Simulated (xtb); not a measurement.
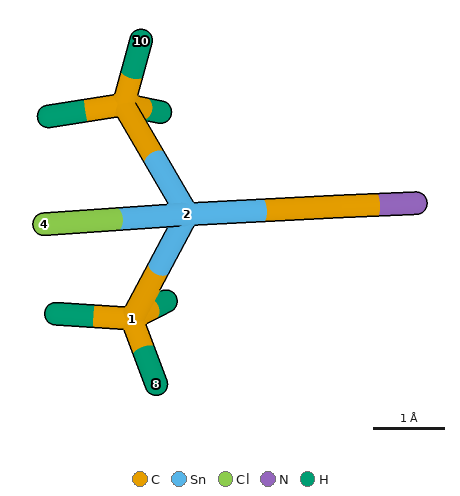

The input geometry (stick view, seen at a tilt; atoms are numbered from 1 in the order of the input). Sticks mark near contacts.

C₃H₆ClNSn: frequency calculation (part 1 of 2)

The run: frequency calculation of C₃H₆ClNSn, multiplicity 3, SMILES [CH3][Sn]([CH3])([Cl])[C]#N. Method and program: GFN1-xTB, GBSA solvent acetone (xtb 6.7.1).

The geometry was optimised with GFN1-xTB/GBSA(acetone).

### Input file (coord)
```
$coord
      0.318985769837      0.025681378034      2.866317688571  c
      3.716751136436      0.185590002699      0.032011960551  sn
      0.385976560955      0.146264802046     -2.883136251080  c
      4.245798862287      4.937514212945      0.128350198385  cl
      4.385997643473     -4.092712148931     -0.033372563361  c
      4.929312801564     -6.199813469672     -0.053781605507  n
     -0.776148313906      1.733464671380      2.682995357221  h
      1.364174392106     -0.076817366966      4.617545785523  h
     -0.746460716488     -1.663677085598      2.465336702187  h
      1.469961260563      0.178238968075     -4.613275004481  h
     -0.750088990648      1.815989011243     -2.616533689418  h
     -0.650198067700     -1.587237663857     -2.614228223546  h
$end
```

Command:
```bash
xtb coord -u 2 --hess --cma --gbsa acetone --gfn1 > out.txt 2> xtb.err
```

### The program's output
```
* xtb version 6.7.1
   ID    Z sym.   atoms
    1    6 c      1, 3, 5
    2   50 sn     2
    3   17 cl     4
    4    7 n      6
    5    1 h      7-12

           -------------------------------------------------
          |                Calculation Setup                |
           -------------------------------------------------

          program call               : xtb coord -u 2 --hess --cma --gbsa acetone --gfn1
          coordinate file            : coord
          omp threads                :                     1

########################################################################
[WARNING] Please study the warnings concerning your input carefully
-1- prog_main_parseArguments: The use of '--gfn1' is discouraged, please use '--gfn 1' next time
########################################################################

           -------------------------------------------------
          |                 G F N 1 - x T B                 |
           -------------------------------------------------

      * Hamiltonian:
        H0-scaling (s, p, d)           1.850000    2.250000    2.000000
        zeta-weighting                 0.000000
      * Dispersion:
        s8                             2.400000
        a1                             0.630000
        a2                             5.000000
        s9                             0.000000
      * Repulsion:
        kExp                           1.500000
        rExp                           1.000000
      * Coulomb:
        alpha                          2.000000
        third order                    atomic
        anisotropic                    false
      * Halogen bond correction:
        rad-scale                      1.300000
        damping                        0.440000

      * Solvation model:               GBSA
        Solvent                        acetone
        Parameter file                 internal GFN1-xTB/GBSA
        Dielectric constant                2.0700E+01
        Reference state                gsolv [1 M gas/solution]
        Free energy shift                  2.1809E-03 Eh       1.3685E+00 kcal/mol
        Temperature                        2.9815E+02 K
        Density                            7.9000E-01 kg/L
        Solvent mass                       5.8080E+01 g/mol
        Interaction kernel             Still
        Born radius scaling (c1)           1.5487E+00
        Born radii integrator          GBOBC
        Born offset                        1.5254E-02 a0       2.8825E-02 AA
        H-bond correction              true
        Ion screening                  false
        Surface tension                    1.0000E-05 Eh       1.5569E+01 dyn/cm
        Grid points                               230 per atom

          ...................................................
          :                      SETUP                      :
          :.................................................:
          :  # basis functions                  48          :
          :  # atomic orbitals                  46          :
          :  # shells                           26          :
          :  # electrons                        34          :
          :  # halogen bonds                     1          :
          :  max. iterations                   250          :
          :  Hamiltonian                  GFN1-xTB          :
          :  restarted?                      false          :
          :  GBSA solvation                   true          :
          :  PC potential                    false          :
          :  electronic temp.          300.0000000     K    :
          :  accuracy                    1.0000000          :
          :  -> integral cutoff          0.2500000E+02      :
          :  -> integral neglect         0.1000000E-07      :
          :  -> SCF convergence          0.1000000E-05 Eh   :
          :  -> wf. convergence          0.2000000E-04 e    :
          :  Broyden damping             0.4000000          :
          :  net charge                          0          :
          :  unpaired electrons                  2          :
          ...................................................

 iter      E             dE          RMSdq      gap      omega  full diag
   1    -19.5606666 -0.195607E+02  0.659E+00    3.19       0.0  T
   2    -19.5888027 -0.281361E-01  0.414E+00    3.34       1.0  T
   3    -19.5881797  0.623002E-03  0.779E-01    3.33       1.0  T
   4    -19.5891220 -0.942273E-03  0.221E-01    3.31       1.0  T
   5    -19.5896023 -0.480250E-03  0.593E-02    3.32       1.0  T
   6    -19.5896194 -0.171751E-04  0.173E-02    3.33       1.7  T
   7    -19.5896201 -0.640099E-06  0.560E-03    3.33       5.2  T
   8    -19.5896201  0.484980E-08  0.178E-03    3.33      16.3  T
   9    -19.5896201 -0.266547E-07  0.482E-04    3.33      59.9  T
  10    -19.5896201 -0.467136E-09  0.144E-04    3.33     201.1  T
  11    -19.5896201 -0.143036E-09  0.138E-05    3.33    2086.7  T

   *** convergence criteria satisfied after 11 iterations ***

         #    Occupation            Energy/Eh            Energy/eV
      -------------------------------------------------------------
         1        2.0000           -0.9667502             -26.3066
       ...           ...                  ...                  ...
        12        2.0000           -0.5029703             -13.6865
        13        2.0000           -0.4869662             -13.2510
        14        2.0000           -0.4735781             -12.8867
        15        2.0000           -0.4729941             -12.8708
        16        2.0000           -0.4498848             -12.2420
        17        1.0000           -0.4302880             -11.7087
        18        1.0000           -0.3926803             -10.6854 (HOMO)
        19                         -0.2704293              -7.3588 (LUMO)
        20                         -0.2497201              -6.7952
        21                         -0.2076199              -5.6496
        22                         -0.1584107              -4.3106
        23                         -0.1170386              -3.1848
       ...                                ...                  ...
        46                          1.1326927              30.8221
      -------------------------------------------------------------
                  HL-Gap            0.1222509 Eh            3.3266 eV
             Fermi-level           -0.3858206 Eh          -10.4987 eV

 transition dipole moment (au) for excitation:          17          18
     X       Y       Z
  -0.0023   0.0040  -1.0816  total (au/Debye):    1.082   2.749
 dE (eV)             :    1.023
 oscillator strength :  0.41481E-01

 SCC (total)                   0 d,  0 h,  0 min,  0.023 sec
 SCC setup                      ...        0 min,  0.000 sec (  1.867%)
 Dispersion                     ...        0 min,  0.000 sec (  0.206%)
 classical contributions        ...        0 min,  0.000 sec (  0.086%)
 integral evaluation            ...        0 min,  0.004 sec ( 15.619%)
 iterations                     ...        0 min,  0.006 sec ( 26.838%)
 molecular gradient             ...        0 min,  0.007 sec ( 31.774%)
 printout                       ...        0 min,  0.005 sec ( 23.533%)

         :::::::::::::::::::::::::::::::::::::::::::::::::::::
         ::                     SUMMARY                     ::
         :::::::::::::::::::::::::::::::::::::::::::::::::::::
         :: total energy             -19.386594193616 Eh    ::
         :: w/o Gsasa/hb/shift       -19.381257893862 Eh    ::
         :: gradient norm              0.000347661795 Eh/a0 ::
         :: HOMO-LUMO gap              3.326617299404 eV    ::
         ::.................................................::
         :: SCC energy               -19.589620096710 Eh    ::
         :: -> electrostatic           0.029190420264 Eh    ::
         :: -> Gsolv                  -0.017316397732 Eh    ::
         ::    -> Gelec               -0.011980097978 Eh    ::
         ::    -> Gsasa               -0.006949981308 Eh    ::
         ::    -> Ghb                 -0.000567220721 Eh    ::
         ::    -> Gshift               0.002180902275 Eh    ::
         :: repulsion energy           0.208082354651 Eh    ::
         :: dispersion energy         -0.005056451556 Eh    ::
         :: halogen bond corr.         0.000000000000 Eh    ::
         :: add. restraining           0.000000000000 Eh    ::
         :: total charge               0.000000000000 e     ::
         :::::::::::::::::::::::::::::::::::::::::::::::::::::

           -------------------------------------------------
          |                Numerical Hessian                |
           -------------------------------------------------
step length          :   0.00500
SCC accuracy         :   0.30000
Hessian scale factor :   1.00000
frozen atoms in %    :   0.00000    0
RMS gradient         :   0.00035
estimated CPU  time      0.02 min

writing file <hessian>, containing the non-mass-weighted Hessian matrix in atomic units (Eₕ/Bohr²).

 projected vibrational frequencies (cm⁻¹)
eigval :       -0.00    -0.00    -0.00    -0.00     0.00     0.00
eigval :       23.16    50.73    69.12    81.31    97.04   107.83
eigval :      140.12   173.87   219.66   256.87   323.55   338.39
eigval :      396.23   560.18   568.49   576.38   579.06   943.83
eigval :     1050.28  1355.13  1356.49  1371.89  1374.00  2271.65
eigval :     3087.24  3089.75  3166.44  3166.79  3184.05  3184.89
           -------------------------------------------------
          |                Property Printout                |
           -------------------------------------------------

    * Orbital Energies and Occupations
```

Run time: the xtb run behind this (12 atoms in its input) took 1.1 s of wall time on one thread of Arm Neoverse N1. The host was shared with other jobs, which can slow a run.
